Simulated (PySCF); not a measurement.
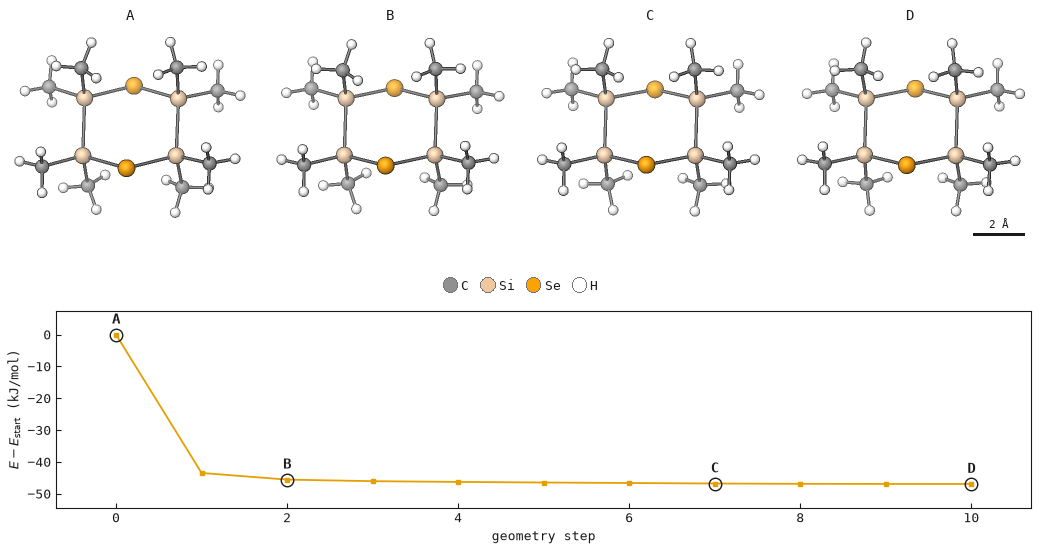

Frames of a relaxation of C8H24Se2Si4, marked on the history of the run. The picture is a ball-and-stick view, seen face on.

The start comes from GFN2-xTB. Its atoms were then displaced at random by about 0.01 Å.

These are results of PySCF, PBE0-D3(BJ)/def2-SVP geometry optimisation, gas phase, not measurements. 

**What happens along the run?**

An H atom moves most after the best rigid fit: 0.32 Å. Largest moves by element: H 0.32 Å, C 0.18 Å, Se 0.13 Å, Si 0.09 Å. Near-neighbour distances that change, for instance: Se–Si 2.374 → 2.304 Å, C–Si 1.943 → 1.886 Å, C–H 1.044 → 1.101 Å, C–H 1.065 → 1.100 Å. Among the angles between lasting bonds that change: C–Si–Se 108.5° → 112.7°, Se–Si–C 109.4° → 112.7°, Se–Si–Si 112.6° → 109.4°. Over 10 geometry steps the energy falls by 46.9 kJ/mol. The run took 16 min on 2 threads of Intel(R) Xeon(R) Platinum 8488C (shared host). From step 0 to 2: an H atom moves most (0.13 Å), energy −45.5 kJ/mol. From step 2 to 7: an H atom moves most (0.16 Å), energy −1.23 kJ/mol. From step 7 to 10: an H atom moves most (0.14 Å), energy −0.13 kJ/mol.

| step | E − E(0), kJ/mol |
| --- | --- |
| 0 | 0.00 |
| 1 | -43.44 |
| 2 | -45.53 |
| 3 | -46.02 |
| 4 | -46.25 |
| 5 | -46.44 |
| 6 | -46.60 |
| 7 | -46.76 |
| 8 | -46.86 |
| 9 | -46.89 |
| 10 | -46.89 |
